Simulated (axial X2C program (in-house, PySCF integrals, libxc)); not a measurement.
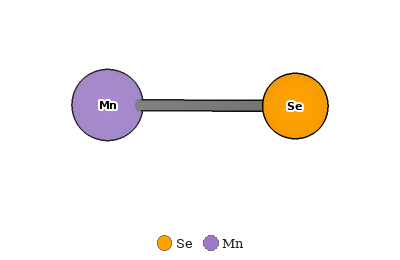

Figure 1. The molecule at the reference distance of 2.307 Å.

# Relativistic diatomic calculation, with input and output: SeMn⁻

- system: SeMn⁻, single determinant with Ω = 3.
- method: PBE0, two-component X2C with atomic mean-field Coulomb and Gaunt terms, Se dyall-acv3z, Mn dyall-acv3z (cores contracted) (axial X2C program (in-house, PySCF integrals, libxc))

**The input**
```
{"zs": [34, 25], "q": -1, "bas": ["dyall-acv3z", "dyall-acv3z"], "levels": ["PBE0", "HF", "TPSSh"], "cc": true, "r0": 2.12, "thr": -2.0, "nmax": 90, "npts": 10, "nst": 2, "ntry": 6}
```

The line is the task of a batch: nuclear charges, charge, bases, the levels to run, a first guess of the distance and further settings. This report covers PBE0 with spin-orbit coupling. The log is that of the reference distance 2.307 Å, started from orbitals converged before.

The run was one of a batch that the task file lists, launched with:
```bash
python <driver script> task.json out
```

**Log**
```
two-component X2C + atomic mean field  PBE0
basis functions 242  fitting functions 1325  grid points 5801
iter        total energy     max residual
   1      -3587.029596253     9.22e-05
   2      -3587.029596424     4.99e-05
   3      -3587.029596442     1.10e-04
   4      -3587.029596523     2.60e-05
   5      -3587.029596527     2.16e-05
   6      -3587.029596530     3.57e-06
converged
one-electron -5375.79242650  Coulomb 1735.94811082  exact exchange -34.60422702  xc functional -106.35607060  nuclear repulsion 194.97209765  atomic mean-field constant -1.19708089
```

**The points of the curve**

| R (Å) | E (hartree) | dipole (D; origin at the first atom, positive when the second is positive) | highest filled (eV) | lowest empty (eV) |
| --- | --- | --- | --- | --- |
| 2.169 | −3587.025031 | −4.12 | −0.10 | 1.81 |
| 2.238 | −3587.028701 | −3.78 | −0.21 | 1.81 |
| 2.307 | −3587.029597 | −3.47 | −0.30 | 1.80 |
| 2.388 | −3587.027999 | −3.15 | −0.40 | 1.80 |
| 2.469 | −3587.024311 | −2.85 | −0.48 | 1.79 |

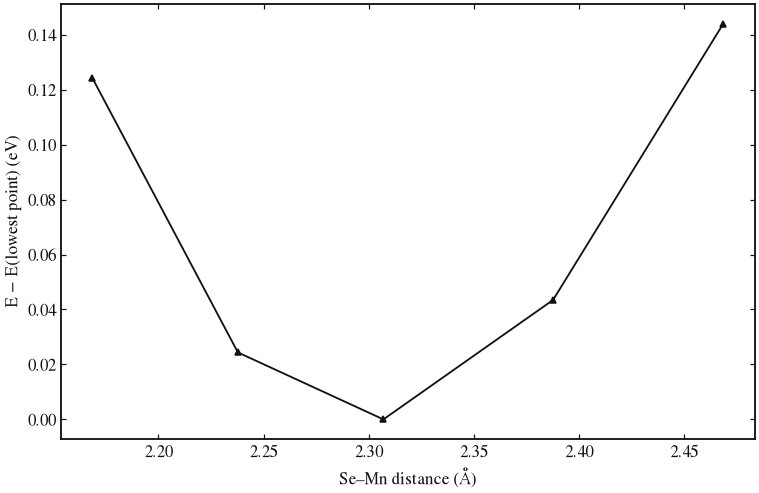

Figure 2. Energy at 5 bond lengths, for one set of occupations held fixed; the line joins the points. A polynomial of degree 3 through 5 points gives rₑ = 2.299 Å, ωₑ = 321.7 cm⁻¹ and Bₑ = 0.09800 cm⁻¹. The minimum lies 2.60 eV below Se⁻ + Mn, each computed as one determinant at the same level.

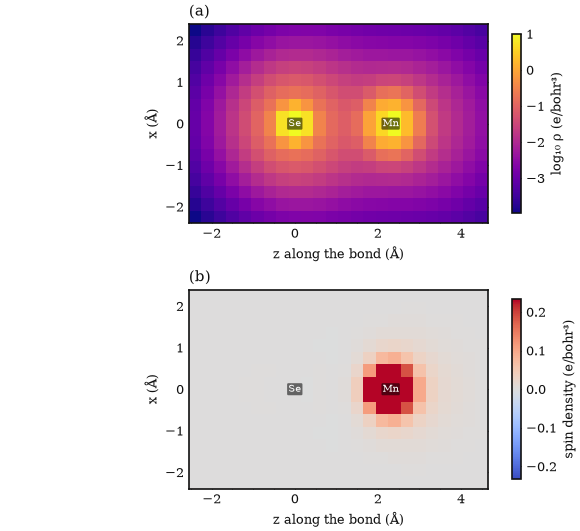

Figure 3. (a) electron density on a logarithmic scale; (b) spin density, in a plane that holds the axis, at 2.31 Å, on points 0.3 Å apart (one half computed, the other mirrored); the structure near the nuclei is finer than these points.

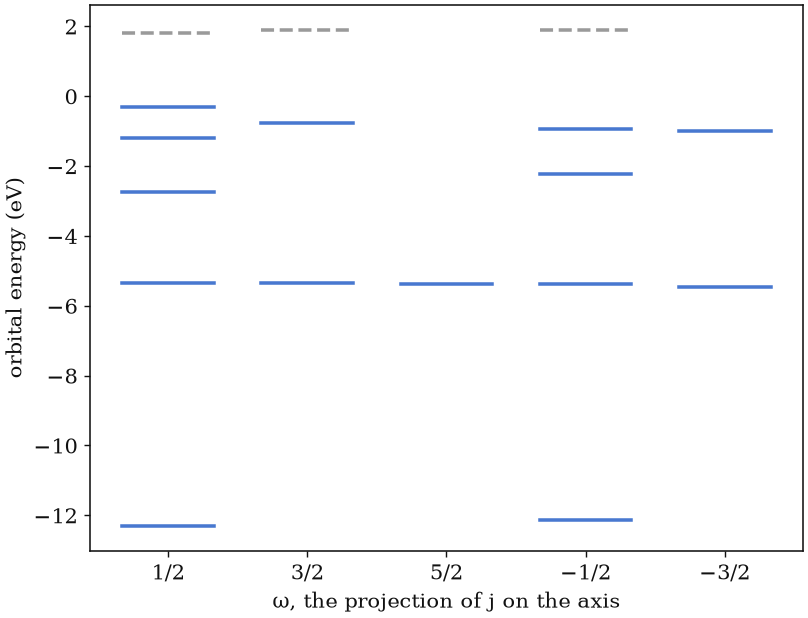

Figure 4. Orbital energies near the frontier at 2.31 Å, filled (solid) and empty (dashed). The highest filled spinor (1/2; 38 % Mn p, 29 % Se p) lies at −0.30 eV, the lowest empty one (1/2; 89 % Mn p, 10 % Mn s) at 1.80 eV.

**Key numbers**

- outcome: converged
- bond length rₑ: 2.299 Å
- ωₑ: 321.7 cm⁻¹
- energy at the minimum: −3587.02961 hartree
- depth below the fragments: 2.60 eV
- hardware: 1 thread of Arm Neoverse V1, 24 GiB of memory available, shared host
- wall time: 18 s
- peak memory: 0.91 GiB

**Notes**

To bear in mind: 5 of the 10 points asked for were kept.
